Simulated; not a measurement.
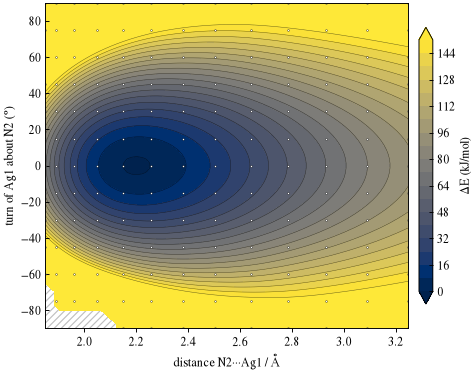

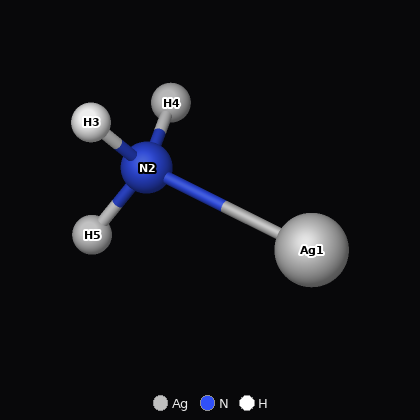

Energy landscape of AgH₃N, charge +1. The turn is about an axis along (−0.98, 0.19, −0.01) in the frame of the relaxed pair, normal to the line between the partners. The first coordinate is: distance N2···Ag1; the second: turn of Ag1 about N2. Grid: 13 × 13 points. At 5 points there is no value (left out of the scan, as a rule where atoms come close). All energies are given in kJ/mol relative to the lowest grid point. Computed with an electronic-structure code, RKS B3LYP-D4/def2-TZVPD.

The picture shows filled contours, dots at the grid points, one colour for all values above the top of the scale, hatched blanks where no value was computed. Between grid points the surface is interpolated. The second picture is the structure at the lowest point.

Q: Describe this landscape.

A: The lowest grid point is at distance N2···Ag1 = 2.149 Å, turn of Ag1 about N2 = 0°. It is the only kind of minimum in the scanned range. The highest grid point, distance N2···Ag1 = 1.891 Å, turn of Ag1 about N2 = −75°, lies 492 kJ/mol above the lowest. Round the minimum the two coordinates are nearly uncoupled.

The input of one point:

```yaml
crystal:
  periodic: [false, false, false]
  atoms:
    - { symbol: Ag, position_ang: [0.025097, 0.065463, -1.931209] }
    - { symbol: "N", position_ang: [-0.002811, -0.007312, 0.216377] }
    - { symbol: H, position_ang: [-0.944154, -0.1571, 0.571844] }
    - { symbol: H, position_ang: [0.579812, -0.762032, 0.571156] }
    - { symbol: H, position_ang: [0.341392, 0.859352, 0.622998] }
total_charge: 1
basis:
  gaussian: { orbitals: def2-TZVPD }
hamiltonian:
  xc: { name: B3LYP }
  dispersion: d4
output:
  forces: true
```

Each point was launched as `dft run input.yaml --threads 1 --pin off --max-ram 2560MiB --backend cpu --events-out ev --progress --plain --runs-dir out`. The whole map (164 points run) took 14 min on 1 thread of Arm Neoverse N1, on a shared host.
